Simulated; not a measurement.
**CH6AlSi (charge +1): nudged elastic band (part 1 of 2)**

System: CH6AlSi, charge +1.
Method: RKS r2SCAN-D4/def2-SVP.

The run did not end well. One setting was made poor on purpose. It belongs to a series of runs on one base structure; here: band between the two ends.

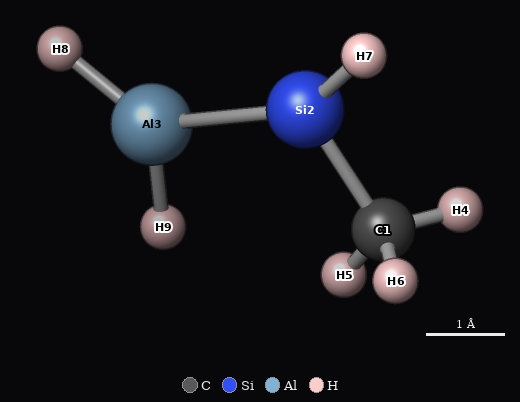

The input geometry (ball-and-stick view, seen at a tilt; atoms are numbered from 1 in the order of the input). Sticks mark near contacts. Bond lengths as drawn: Al–H 1.54 to 1.55 Å, Al–Si 2.52 Å, C–H 1.09 to 1.10 Å, C–Si 1.90 Å and H–Si 1.48 Å.

## Input file
```yaml
crystal:
  periodic: [false, false, false]
  atoms:
    - { symbol: C, position_ang: [-0.68484, 1.08654, -0.58349] }
    - { symbol: Si, position_ang: [0.78656, -0.09526, -0.79704] }
    - { symbol: Al, position_ang: [0.59299, -1.53278, 1.26174] }
    - { symbol: H, position_ang: [-0.3653, 2.12656, -0.516] }
    - { symbol: H, position_ang: [-1.24637, 0.85604, 0.32949] }
    - { symbol: H, position_ang: [-1.38296, 1.03107, -1.41979] }
    - { symbol: H, position_ang: [1.45353, 0.28446, -2.06102] }
    - { symbol: H, position_ang: [1.5202, -2.66492, 1.75665] }
    - { symbol: H, position_ang: [-0.67381, -1.09171, 2.02946] }
total_charge: 1
basis:
  gaussian: { orbitals: def2-SVP }
hamiltonian:
  xc: r2scan
  dispersion: d4
neb:
  order_check: false
  images: 9
  f_tol: 0.05
  max_iterations: 60
  final_atoms:
    - { symbol: C, position_ang: [-0.68484, 1.08654, -0.58349] }
    - { symbol: Si, position_ang: [0.78656, -0.09526, -0.79704] }
    - { symbol: Al, position_ang: [0.59299, -1.53278, 1.26174] }
    - { symbol: H, position_ang: [-0.3653, 2.12656, -0.516] }
    - { symbol: H, position_ang: [-1.24637, 0.85604, 0.32949] }
    - { symbol: H, position_ang: [-1.38296, 1.03107, -1.41979] }
    - { symbol: H, position_ang: [1.86062, -2.14707, 0.63936] }
    - { symbol: H, position_ang: [1.5202, -2.66492, 1.75665] }
    - { symbol: H, position_ang: [-0.67381, -1.09171, 2.02946] }
  initial_path:
    images:
      - { positions_ang: [[-0.68484, 1.08654, -0.58349], [0.78656, -0.09526, -0.79704], [0.59299, -1.53278, 1.26174], [-0.3653, 2.12656, -0.516], [-1.24637, 0.85604, 0.32949], [-1.38296, 1.03107, -1.41979], [1.45353, 0.28446, -2.06102], [1.5202, -2.66492, 1.75665], [-0.67381, -1.09171, 2.02946]] }
      - { positions_ang: [[-0.72146967, 1.12637351, -0.59206639], [0.75893828, -0.03058435, -0.84989795], [0.62128452, -1.50016563, 1.18607648], [-0.41405619, 2.16872431, -0.51337533], [-1.26269201, 0.87463397, 0.3256164], [-1.43337164, 1.07382521, -1.41600528], [1.5161987, 0.00151917, -1.76804946], [1.57054474, -2.62568791, 1.64592811], [-0.63537674, -1.08863827, 1.98177342]] }
      - { positions_ang: [[-0.75809933, 1.16620702, -0.60064278], [0.73131656, 0.03409131, -0.9027559], [0.64957904, -1.46755127, 1.11041296], [-0.46281238, 2.21088862, -0.51075066], [-1.27901403, 0.89322793, 0.3217428], [-1.48378327, 1.11658042, -1.41222057], [1.57886741, -0.28142167, -1.47507892], [1.62088949, -2.58645582, 1.53520622], [-0.59694348, -1.08556654, 1.93408683]] }
      - { positions_ang: [[-0.794729, 1.20604052, -0.60921917], [0.70369484, 0.09876696, -0.95561385], [0.67787355, -1.4349369, 1.03474945], [-0.51156857, 2.25305292, -0.50812599], [-1.29533604, 0.9118219, 0.3178692], [-1.53419491, 1.15933563, -1.40843585], [1.64153611, -0.5643625, -1.18210837], [1.67123423, -2.54722373, 1.42448433], [-0.55851022, -1.08249481, 1.88640025]] }
      - { positions_ang: [[-0.83135866, 1.24587403, -0.61779555], [0.67607312, 0.16344261, -1.0084718], [0.70616807, -1.40232254, 0.95908593], [-0.56032477, 2.29521723, -0.50550132], [-1.31165806, 0.93041586, 0.3139956], [-1.58460654, 1.20209085, -1.40465113], [1.70420482, -0.84730333, -0.88913783], [1.72157898, -2.50799163, 1.31376244], [-0.52007696, -1.07942308, 1.83871367]] }
      - { positions_ang: [[-0.86798833, 1.28570754, -0.62637194], [0.6484514, 0.22811826, -1.06132975], [0.73446259, -1.36970817, 0.88342241], [-0.60908096, 2.33738154, -0.50287665], [-1.32798007, 0.94900983, 0.310122], [-1.63501818, 1.24484606, -1.40086642], [1.76687352, -1.13024417, -0.59616729], [1.77192372, -2.46875954, 1.20304055], [-0.4816437, -1.07635135, 1.79102709]] }
      - { positions_ang: [[-0.83135866, 1.24587403, -0.61779555], [0.67607312, 0.16344261, -1.0084718], [0.70616807, -1.40232254, 0.95908593], [-0.56032477, 2.29521723, -0.50550132], [-1.31165806, 0.93041586, 0.3139956], [-1.58460654, 1.20209085, -1.40465113], [1.78562282, -1.33360933, -0.34906183], [1.72157898, -2.50799163, 1.31376244], [-0.52007696, -1.07942308, 1.83871367]] }
      - { positions_ang: [[-0.794729, 1.20604052, -0.60921917], [0.70369484, 0.09876696, -0.95561385], [0.67787355, -1.4349369, 1.03474945], [-0.51156857, 2.25305292, -0.50812599], [-1.29533604, 0.9118219, 0.3178692], [-1.53419491, 1.15933563, -1.40843585], [1.80437211, -1.5369745, -0.10195637], [1.67123423, -2.54722373, 1.42448433], [-0.55851022, -1.08249481, 1.88640025]] }
      - { positions_ang: [[-0.75809933, 1.16620702, -0.60064278], [0.73131656, 0.03409131, -0.9027559], [0.64957904, -1.46755127, 1.11041296], [-0.46281238, 2.21088862, -0.51075066], [-1.27901403, 0.89322793, 0.3217428], [-1.48378327, 1.11658042, -1.41222057], [1.82312141, -1.74033967, 0.14514908], [1.62088949, -2.58645582, 1.53520622], [-0.59694348, -1.08556654, 1.93408683]] }
      - { positions_ang: [[-0.72146967, 1.12637351, -0.59206639], [0.75893828, -0.03058435, -0.84989795], [0.62128452, -1.50016563, 1.18607648], [-0.41405619, 2.16872431, -0.51337533], [-1.26269201, 0.87463397, 0.3256164], [-1.43337164, 1.07382521, -1.41600528], [1.8418707, -1.94370483, 0.39225454], [1.57054474, -2.62568791, 1.64592811], [-0.63537674, -1.08863827, 1.98177342]] }
      - { positions_ang: [[-0.68484, 1.08654, -0.58349], [0.78656, -0.09526, -0.79704], [0.59299, -1.53278, 1.26174], [-0.3653, 2.12656, -0.516], [-1.24637, 0.85604, 0.32949], [-1.38296, 1.03107, -1.41979], [1.86062, -2.14707, 0.63936], [1.5202, -2.66492, 1.75665], [-0.67381, -1.09171, 2.02946]] }
```

Command:
```bash
dft run input.yaml --threads 2 --pin off --max-ram 3072MiB --backend cpu --events-out ev --progress --plain --runs-dir out
```

## The program's output
```
Engine: dft, x86_64-unknown-linux-gnu
Functional definition: r2SCAN
  parameter k0 = 0.174
  parameter k1 = 0.065
  parameter a1 = 4.9479
  exchange = r2scan_x(k0 = k0, k1 = k1, a1 = a1)
  correlation = r2scan_c
895 factors; their error is unknown
mean field evaluation 1: about -15581.4938 eV, gradient 6.5e1 eV
mean field evaluation 2: about -15537.8327 eV, gradient 1.1e2 eV
mean field evaluation 4: about -15592.5330 eV, gradient 5.5e0 eV
mean field evaluation 8: about -15592.6330 eV, gradient 1.8e-1 eV
mean field evaluation 16: about -15592.5754 eV, gradient 7.1e-5 eV
mean field -15592.57544961 eV, -573.0165787459 hartree, gradient 7.0e-5 eV, S^2 0.000000; 0 other end points of the search recorded, 0 dependent functions left out
the calculation of the forces begins
reference -15592.57546169 eV, -573.0165791897 hartree; 19, 19 occupied and 61, 61 virtual orbitals, 895 factors
895 factors; their error is unknown
mean field evaluation 32: about -15589.0562 eV, gradient 2.7e-3 eV
mean field -15589.05622341 eV, -572.8872495684 hartree, gradient 2.9e-5 eV, S^2 0.000000; 2 other end points of the search recorded, 0 dependent functions left out
[... from here on the field's lines of each further geometry are left out, up to the last ...]
WARN: NEB end point (image 0): max|allowed force component| = 1.429e0 eV/Å (the criterion of neb.relax_end_points is 1.000e-2). That is over neb.f_tol: it is no minimum, so the barrier can be far off. Relax it first
WARN: NEB end point (image 10): max|allowed force component| = 2.335e0 eV/Å (the criterion of neb.relax_end_points is 1.000e-2). That is over neb.f_tol: it is no minimum, so the barrier can be far off. Relax it first
NEB iter   1: max|band force component| = 1.689e1 eV/Å  barrier→ = 3.7950 eV  barrier← = 0.2762 eV  Δτ_max = 0.2000 Å  (492 SCF iters)
NEB iter   2: max|band force component| = 6.650e0 eV/Å  barrier→ = 3.5187 eV  barrier← = 0.0000 eV  Δτ_max = 0.2000 Å  (282 SCF iters)
NEB iter   3: max|band force component| = 3.164e0 eV/Å  barrier→ = 3.5187 eV  barrier← = 0.0000 eV  Δτ_max = 0.2000 Å  (254 SCF iters)
NEB iter   4: max|band force component| = 1.395e0 eV/Å  barrier→ = 3.5187 eV  barrier← = 0.0000 eV  Δτ_max = 0.2000 Å  (252 SCF iters)
NEB iter   5: max|band force component| = 7.404e-1 eV/Å  barrier→ = 3.5187 eV  barrier← = 0.0000 eV  Δτ_max = 0.2000 Å  (255 SCF iters)
NEB iter   6: max|band force component| = 1.188e0 eV/Å  barrier→ = 3.5187 eV  barrier← = 0.0000 eV  Δτ_max = 0.1003 Å  (258 SCF iters)
NEB iter   7: max|band force component| = 1.071e0 eV/Å  barrier→ = 2.4408 eV  barrier← = -1.0779 eV  CI = image 9  Δτ_max = 0.2000 Å  (254 SCF iters)
NEB iter   8: max|band force component| = 1.815e0 eV/Å  barrier→ = 2.3199 eV  barrier← = -1.1988 eV  CI = image 9  Δτ_max = 0.2000 Å  (255 SCF iters)
NEB iter   9: max|band force component| = 2.167e0 eV/Å  barrier→ = 2.3363 eV  barrier← = -1.1824 eV  CI = image 9  Δτ_max = 0.1771 Å  (246 SCF iters)
NEB iter  10: max|band force component| = 1.690e0 eV/Å  barrier→ = 2.7694 eV  barrier← = -0.7494 eV  CI = image 9  Δτ_max = 0.1983 Å  (245 SCF iters)
NEB iter  11: max|band force component| = 1.321e0 eV/Å  barrier→ = 2.9053 eV  barrier← = -0.6135 eV  CI = image 9  Δτ_max = 0.2000 Å  (252 SCF iters)
NEB iter  12: max|band force component| = 1.120e0 eV/Å  barrier→ = 2.9781 eV  barrier← = -0.5406 eV  CI = image 9  Δτ_max = 0.2000 Å  (257 SCF iters)
NEB iter  13: max|band force component| = 1.379e0 eV/Å  barrier→ = 3.0275 eV  barrier← = -0.4912 eV  CI = image 9  Δτ_max = 0.2000 Å  (255 SCF iters)
NEB iter  14: max|band force component| = 1.482e0 eV/Å  barrier→ = 3.0567 eV  barrier← = -0.4620 eV  CI = image 9  Δτ_max = 0.1997 Å  (256 SCF iters)
NEB iter  15: max|band force component| = 1.636e0 eV/Å  barrier→ = 2.9886 eV  barrier← = -0.5302 eV  CI = image 9  Δτ_max = 0.2000 Å  (257 SCF iters)
NEB iter  16: max|band force component| = 1.668e0 eV/Å  barrier→ = 2.7964 eV  barrier← = -0.7223 eV  CI = image 9  Δτ_max = 0.2000 Å  (252 SCF iters)
NEB iter  17: max|band force component| = 1.453e0 eV/Å  barrier→ = 2.8560 eV  barrier← = -0.6627 eV  CI = image 9  Δτ_max = 0.2000 Å  (246 SCF iters)
NEB iter  18: max|band force component| = 1.796e0 eV/Å  barrier→ = 2.4410 eV  barrier← = -1.0777 eV  CI = image 9  Δτ_max = 0.1990 Å  (249 SCF iters)
NEB iter  19: max|band force component| = 1.849e0 eV/Å  barrier→ = 2.7262 eV  barrier← = -0.7926 eV  CI = image 9  Δτ_max = 0.2000 Å  (254 SCF iters)
NEB iter  20: max|band force component| = 1.883e0 eV/Å  barrier→ = 2.7099 eV  barrier← = -0.8088 eV  CI = image 9  Δτ_max = 0.1988 Å  (247 SCF iters)
NEB iter  21: max|band force component| = 1.712e0 eV/Å  barrier→ = 2.7457 eV  barrier← = -0.7731 eV  CI = image 9  Δτ_max = 0.2000 Å  (251 SCF iters)
NEB iter  22: max|band force component| = 1.762e0 eV/Å  barrier→ = 2.8355 eV  barrier← = -0.6832 eV  CI = image 9  Δτ_max = 0.1994 Å  (243 SCF iters)
NEB iter  23: max|band force component| = 1.998e0 eV/Å  barrier→ = 2.6338 eV  barrier← = -0.8850 eV  CI = image 9  Δτ_max = 0.2000 Å  (245 SCF iters)
NEB iter  24: max|band force component| = 1.568e0 eV/Å  barrier→ = 2.8465 eV  barrier← = -0.6723 eV  CI = image 9  Δτ_max = 0.1992 Å  (249 SCF iters)
NEB iter  25: max|band force component| = 1.526e0 eV/Å  barrier→ = 2.9797 eV  barrier← = -0.5391 eV  CI = image 9  Δτ_max = 0.2000 Å  (253 SCF iters)
NEB iter  26: max|band force component| = 1.426e0 eV/Å  barrier→ = 2.9920 eV  barrier← = -0.5267 eV  CI = image 9  Δτ_max = 0.2000 Å  (246 SCF iters)
NEB iter  27: max|band force component| = 1.580e0 eV/Å  barrier→ = 3.0036 eV  barrier← = -0.5151 eV  CI = image 9  Δτ_max = 0.1006 Å  (256 SCF iters)
NEB iter  28: max|band force component| = 1.258e0 eV/Å  barrier→ = 2.8679 eV  barrier← = -0.6509 eV  CI = image 9  Δτ_max = 0.1003 Å  (247 SCF iters)
NEB iter  29: max|band force component| = 1.472e0 eV/Å  barrier→ = 3.0834 eV  barrier← = -0.4353 eV  CI = image 9  Δτ_max = 0.2000 Å  (248 SCF iters)
NEB iter  30: max|band force component| = 1.818e0 eV/Å  barrier→ = 3.2232 eV  barrier← = -0.2955 eV  CI = image 9  Δτ_max = 0.2000 Å  (248 SCF iters)
NEB iter  31: max|band force component| = 1.447e0 eV/Å  barrier→ = 3.1332 eV  barrier← = -0.3855 eV  CI = image 9  Δτ_max = 0.2000 Å  (247 SCF iters)
NEB iter  32: max|band force component| = 2.255e0 eV/Å  barrier→ = 3.1819 eV  barrier← = -0.3369 eV  CI = image 9  Δτ_max = 0.1014 Å  (261 SCF iters)
NEB iter  33: max|band force component| = 1.339e0 eV/Å  barrier→ = 3.1897 eV  barrier← = -0.3290 eV  CI = image 9  Δτ_max = 0.1003 Å  (252 SCF iters)
NEB iter  34: max|band force component| = 1.759e0 eV/Å  barrier→ = 3.3282 eV  barrier← = -0.1905 eV  CI = image 9  Δτ_max = 0.1003 Å  (250 SCF iters)
NEB iter  35: max|band force component| = 1.392e0 eV/Å  barrier→ = 3.2578 eV  barrier← = -0.2609 eV  CI = image 9  Δτ_max = 0.1993 Å  (243 SCF iters)
NEB iter  36: max|band force component| = 2.260e0 eV/Å  barrier→ = 3.1502 eV  barrier← = -0.3685 eV  CI = image 9  Δτ_max = 0.2000 Å  (258 SCF iters)
NEB iter  37: max|band force component| = 1.635e0 eV/Å  barrier→ = 3.0258 eV  barrier← = -0.4929 eV  CI = image 9  Δτ_max = 0.1955 Å  (245 SCF iters)
NEB iter  38: max|band force component| = 1.867e0 eV/Å  barrier→ = 3.2294 eV  barrier← = -0.2893 eV  CI = image 9  Δτ_max = 0.2000 Å  (253 SCF iters)
NEB iter  39: max|band force component| = 1.387e0 eV/Å  barrier→ = 3.1160 eV  barrier← = -0.4028 eV  CI = image 9  Δτ_max = 0.1973 Å  (252 SCF iters)
NEB iter  40: max|band force component| = 1.565e0 eV/Å  barrier→ = 3.1320 eV  barrier← = -0.3867 eV  CI = image 9  Δτ_max = 0.2000 Å  (251 SCF iters)
NEB iter  41: max|band force component| = 1.528e0 eV/Å  barrier→ = 3.0925 eV  barrier← = -0.4262 eV  CI = image 9  Δτ_max = 0.2000 Å  (255 SCF iters)
NEB iter  42: max|band force component| = 1.446e0 eV/Å  barrier→ = 3.0305 eV  barrier← = -0.4882 eV  CI = image 9  Δτ_max = 0.1994 Å  (249 SCF iters)
NEB iter  43: max|band force component| = 2.380e0 eV/Å  barrier→ = 2.6550 eV  barrier← = -0.8637 eV  CI = image 9  Δτ_max = 0.2000 Å  (252 SCF iters)
NEB iter  44: max|band force component| = 1.697e0 eV/Å  barrier→ = 2.6094 eV  barrier← = -0.9093 eV  CI = image 9  Δτ_max = 0.2000 Å  (250 SCF iters)
NEB iter  45: max|band force component| = 1.429e0 eV/Å  barrier→ = 2.9284 eV  barrier← = -0.5903 eV  CI = image 9  Δτ_max = 0.2000 Å  (249 SCF iters)
NEB iter  46: max|band force component| = 1.368e0 eV/Å  barrier→ = 3.0981 eV  barrier← = -0.4206 eV  CI = image 9  Δτ_max = 0.1943 Å  (250 SCF iters)
NEB iter  47: max|band force component| = 1.639e0 eV/Å  barrier→ = 3.1185 eV  barrier← = -0.4002 eV  CI = image 9  Δτ_max = 0.2000 Å  (247 SCF iters)
NEB iter  48: max|band force component| = 1.021e0 eV/Å  barrier→ = 3.1416 eV  barrier← = -0.3772 eV  CI = image 9  Δτ_max = 0.2000 Å  (259 SCF iters)
NEB iter  49: max|band force component| = 1.320e0 eV/Å  barrier→ = 3.0655 eV  barrier← = -0.4533 eV  CI = image 9  Δτ_max = 0.1982 Å  (253 SCF iters)
NEB iter  50: max|band force component| = 1.485e0 eV/Å  barrier→ = 3.1592 eV  barrier← = -0.3595 eV  CI = image 9  Δτ_max = 0.2000 Å  (257 SCF iters)
NEB iter  51: max|band force component| = 1.990e0 eV/Å  barrier→ = 3.1766 eV  barrier← = -0.3421 eV  CI = image 9  Δτ_max = 0.1985 Å  (259 SCF iters)
NEB iter  52: max|band force component| = 1.146e0 eV/Å  barrier→ = 3.0132 eV  barrier← = -0.5055 eV  CI = image 9  Δτ_max = 0.1989 Å  (250 SCF iters)
NEB iter  53: max|band force component| = 1.570e0 eV/Å  barrier→ = 3.0121 eV  barrier← = -0.5066 eV  CI = image 9  Δτ_max = 0.2000 Å  (249 SCF iters)
NEB iter  54: max|band force component| = 1.356e0 eV/Å  barrier→ = 3.0400 eV  barrier← = -0.4788 eV  CI = image 9  Δτ_max = 0.2000 Å  (247 SCF iters)
NEB iter  55: max|band force component| = 1.610e0 eV/Å  barrier→ = 2.8182 eV  barrier← = -0.7006 eV  CI = image 9  Δτ_max = 0.2000 Å  (247 SCF iters)
NEB iter  56: max|band force component| = 1.655e0 eV/Å  barrier→ = 2.8756 eV  barrier← = -0.6431 eV  CI = image 9  Δτ_max = 0.2000 Å  (250 SCF iters)
NEB iter  57: max|band force component| = 1.507e0 eV/Å  barrier→ = 2.9122 eV  barrier← = -0.6065 eV  CI = image 9  Δτ_max = 0.1508 Å  (249 SCF iters)
NEB iter  58: max|band force component| = 1.785e0 eV/Å  barrier→ = 2.6812 eV  barrier← = -0.8376 eV  CI = image 9  Δτ_max = 0.2000 Å  (251 SCF iters)
NEB iter  59: max|band force component| = 1.062e0 eV/Å  barrier→ = 2.8737 eV  barrier← = -0.6451 eV  CI = image 9  Δτ_max = 0.2000 Å  (259 SCF iters)
the calculation of the forces begins
reference -15592.20106349 eV, -573.0028203098 hartree; 19, 19 occupied and 61, 61 virtual orbitals, 895 factors
these checks for a lower state are left out or cut short: starts, cluster_reference, orbital_swaps, neighbouring_geometries, increment
895 factors; their error is unknown
mean field -15589.84188228 eV, -572.9161219994 hartree, gradient 7.5e-6 eV, S^2 0.000000; 0 other end points of the search recorded, 0 dependent functions left out
the calculation of the forces begins
reference -15589.84189364 eV, -572.9161224170 hartree; 19, 19 occupied and 61, 61 virtual orbitals, 895 factors
NEB iter  60: max|band force component| = 1.458e0 eV/Å  barrier→ = 2.7326 eV  barrier← = -0.7861 eV  CI = image 9  Δτ_max = 0.1991 Å  (249 SCF iters)
```

Timing: the r2SCAN-D4/def2-SVP path search behind this (9 atoms in its input) lasted 11 min of wall time on 2 threads of Intel Xeon Platinum 8488C (Sapphire Rapids), with a peak memory of 0.2 GiB. The host was shared, and the program was a development build.
